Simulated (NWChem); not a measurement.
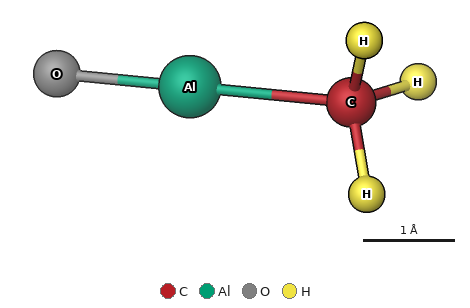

The input geometry (ball-and-stick view, seen at a tilt). Sticks mark near contacts. Bond lengths as drawn: Al–C 1.93 Å, Al–O 1.60 Å and C–H 1.09 Å.

# Run report: CH$_{3}$AlO, energy and gradient calculation (part 1 of 2)

System: CH$_{3}$AlO, SMILES [CH3][Al]=[O].
Method: HF/3-21G, RHF (NWChem 7.3.0).

The geometry comes from this level: PBE0-D4/def2-TZVP.

Input:
```
start nw
title "CH3AlO hf"
memory total 2200 mb

geometry noautosym nocenter noautoz
 C       -0.412500       0.498200      -0.315400
 Al       0.696700      -0.841400       0.532500
 O        1.611700      -1.946300       1.232100
 H        0.065200       1.479100      -0.263900
 H       -1.383600       0.560900       0.180800
 H       -0.577400       0.249400      -1.366100
end

basis spherical bse
 * library 3-21G
end

scf
 thresh 1e-08
 maxiter 80
end

task scf gradient
```

Command:
```bash
nwchem nw.nw > nw.out
```

Output:
```
Northwest Computational Chemistry Package (NWChem) 7.3.0
             --------------------------------------------------------

           Job information
           ---------------

    nwchem branch   = 7.3.0
    use scalapack   = T
    input           = nw.nw
    prefix          = nw.
    data base       = ./nw.db
    status          = startup
    nproc           =        1

           Memory information
           ------------------

    heap     =     72089596 doubles =      550.0 Mbytes
    stack    =     72089601 doubles =      550.0 Mbytes
    global   =    144179200 doubles =     1100.0 Mbytes (distinct from heap & stack)
    total    =    288358397 doubles =     2200.0 Mbytes
    verify   = yes
    hardfail = no

           Directory information
           ---------------------

  0 permanent = .
  0 scratch   = .

                                NWChem Input Module
                                -------------------

                                     CH3AlO hf
                                     ---------

 Scaling coordinates for geometry "geometry" by  1.889725989
 (inverse scale =  0.529177249)

                             Geometry "geometry" -> ""
                             -------------------------

 Output coordinates in angstroms (scale by  1.889725989 to convert to a.u.)

  No.       Tag          Charge          X              Y              Z
 ---- ---------------- ---------- -------------- -------------- --------------
    1 C                    6.0000    -0.41250000     0.49820000    -0.31540000
    2 Al                  13.0000     0.69670000    -0.84140000     0.53250000
    3 O                    8.0000     1.61170000    -1.94630000     1.23210000
    4 H                    1.0000     0.06520000     1.47910000    -0.26390000
    5 H                    1.0000    -1.38360000     0.56090000     0.18080000
    6 H                    1.0000    -0.57740000     0.24940000    -1.36610000

      Atomic Mass
      -----------

      C                 12.000000
      Al                26.981540
      O                 15.994910
      H                  1.007825

 Effective nuclear repulsion energy (a.u.)      83.9095592557

            Nuclear Dipole moment (a.u.)
            ----------------------------
        X                 Y               Z
 ---------------- ---------------- ----------------
    33.2211939066   -40.1188827376    25.3935709167

            XYZ format geometry
            -------------------
     6
 geometry
 C                    -0.41250000     0.49820000    -0.31540000
 Al                    0.69670000    -0.84140000     0.53250000
 O                     1.61170000    -1.94630000     1.23210000
 H                     0.06520000     1.47910000    -0.26390000
 H                    -1.38360000     0.56090000     0.18080000
 H                    -0.57740000     0.24940000    -1.36610000

 ==============================================================================
                                internuclear distances
 ------------------------------------------------------------------------------
       center one      |      center two      | atomic units |  angstroms
 ------------------------------------------------------------------------------
    2 Al               |   1 C                |     3.65641  |     1.93489
    3 O                |   2 Al               |     3.01615  |     1.59608
    4 H                |   1 C                |     2.06406  |     1.09225
    5 H                |   1 C                |     2.06420  |     1.09233
    6 H                |   1 C                |     2.06410  |     1.09227
 ------------------------------------------------------------------------------
                         number of included internuclear distances:          5
 ==============================================================================

 ==============================================================================
                                 internuclear angles
 ------------------------------------------------------------------------------
        center 1       |       center 2       |       center 3       |  degrees
 ------------------------------------------------------------------------------
    2 Al               |   1 C                |   4 H                |   110.51
    2 Al               |   1 C                |   5 H                |   110.51
    2 Al               |   1 C                |   6 H                |   110.51
    4 H                |   1 C                |   5 H                |   108.41
    4 H                |   1 C                |   6 H                |   108.42
    5 H                |   1 C                |   6 H                |   108.41
    1 C                |   2 Al               |   3 O                |   179.99
 ------------------------------------------------------------------------------
                            number of included internuclear angles:          7
 ==============================================================================

 Summary of "ao basis" -> "" (spherical)
 ------------------------------------------------------------------------------
       Tag                 Description            Shells   Functions and Types
 ---------------- ------------------------------  ------  ---------------------
 *                           3-21G                    on all atoms

                      Basis "ao basis" -> "ao basis" (spherical)
                      -----
  [basis functions not shown]

 Summary of "ao basis" -> "ao basis" (spherical)
 ------------------------------------------------------------------------------
       Tag                 Description            Shells   Functions and Types
 ---------------- ------------------------------  ------  ---------------------
 C                           3-21G                   5        9   3s2p
 Al                          3-21G                   7       13   4s3p
 O                           3-21G                   5        9   3s2p
 H                           3-21G                   2        2   2s

                                 NWChem SCF Module
                                 -----------------

                                     CH3AlO hf

  ao basis        = "ao basis"
  functions       =    37
  atoms           =     6
  closed shells   =    15
  open shells     =     0
  charge          =   0.00
  wavefunction    = RHF
  input vectors   = atomic
  output vectors  = ./nw.movecs
  use symmetry    = F
  symmetry adapt  = F

 Summary of "ao basis" -> "ao basis" (spherical)
 ------------------------------------------------------------------------------
       Tag                 Description            Shells   Functions and Types
 ---------------- ------------------------------  ------  ---------------------
 C                           3-21G                   5        9   3s2p
 Al                          3-21G                   7       13   4s3p
 O                           3-21G                   5        9   3s2p
 H                           3-21G                   2        2   2s

 Forming initial guess at       0.0s

      Superposition of Atomic Density Guess
      -------------------------------------

 Sum of atomic energies:        -353.87663841

      Non-variational initial energy
      ------------------------------

 Total energy =    -354.522150
 1-e energy   =    -655.978890
 2-e energy   =     217.547180
 HOMO         =      -0.408077
 LUMO         =      -0.062834

 Starting SCF solution at       0.0s

 ----------------------------------------------
         Quadratically convergent ROHF

 Convergence threshold     :          1.000E-08
 Maximum no. of iterations :           80
 Final Fock-matrix accuracy:          1.000E-10
 ----------------------------------------------

              iter       energy          gnorm     gmax       time
             ----- ------------------- --------- --------- --------
                 1     -354.2125505757  1.68D+00  6.43D-01      0.1
                 2     -354.3670563911  4.98D-01  2.04D-01      0.1
                 3     -354.3963503484  4.77D-01  2.34D-01      0.1
                 4     -354.4079897834  1.16D-01  5.41D-02      0.2
                 5     -354.4089842109  4.54D-03  1.96D-03      0.3
                 6     -354.4089889184  9.96D-06  3.14D-06      0.4
                 7     -354.4089889184  8.19D-10  2.90D-10      0.6

       Final RHF  results
       ------------------

         Total SCF energy =   -354.408988918402
      One-electron energy =   -658.725256154635
      Two-electron energy =    220.406707980552
 Nuclear repulsion energy =     83.909559255682

        Time for solution =      0.5s

             Final eigenvalues
             -----------------

              1
    1  -58.0541
    2  -20.3556
    3  -11.1879
    4   -4.8713
    5   -3.1741
    6   -3.1740
    7   -3.1740
    8   -1.1520
    9   -0.9661
   10   -0.5863
   11   -0.5863
   12   -0.5103
   13   -0.4149
   14   -0.3745
   15   -0.3745
   16    0.0657
   17    0.1055
   18    0.1055
   19    0.2298
   20    0.2843
   21    0.2843
   22    0.3637
   23    0.4046
   24    0.4047
   25    0.4175

                       ROHF Final Molecular Orbital Analysis
                       -------------------------------------

 Vector    6  Occ=2.000000D+00  E=-3.174014D+00
              MO Center=  7.0D-01, -8.4D-01,  5.3D-01, r^2= 1.3D-01
   Bfn.  Coefficient  Atom+Function         Bfn.  Coefficient  Atom+Function
  ----- ------------  ---------------      ----- ------------  ---------------
    13      0.705544  2 Al py                12      0.501901  2 Al px
    14      0.456118  2 Al pz

 Vector    7  Occ=2.000000D+00  E=-3.174014D+00
              MO Center=  7.0D-01, -8.4D-01,  5.3D-01, r^2= 1.3D-01
   Bfn.  Coefficient  Atom+Function         Bfn.  Coefficient  Atom+Function
  ----- ------------  ---------------      ----- ------------  ---------------
    14      0.751838  2 Al pz                12     -0.625116  2 Al px

 Vector    8  Occ=2.000000D+00  E=-1.152024D+00
              MO Center=  1.5D+00, -1.8D+00,  1.2D+00, r^2= 5.2D-01
   Bfn.  Coefficient  Atom+Function         Bfn.  Coefficient  Atom+Function
  ----- ------------  ---------------      ----- ------------  ---------------
    28      0.763584  3 O  s                 23     -0.240058  3 O  s
    24      0.223472  3 O  s

 Vector    9  Occ=2.000000D+00  E=-9.661009D-01
              MO Center= -4.6D-01,  5.6D-01, -3.5D-01, r^2= 1.0D+00
   Bfn.  Coefficient  Atom+Function         Bfn.  Coefficient  Atom+Function
  ----- ------------  ---------------      ----- ------------  ---------------
     6      0.632697  1 C  s                  1     -0.208918  1 C  s
     2      0.190504  1 C  s
```

Time and hardware: the NWChem run behind this (6 atoms in its input) took 1.3 s of wall time on one thread of AMD EPYC 9R45 (Zen 5). The host was shared with other jobs, which can slow a run.
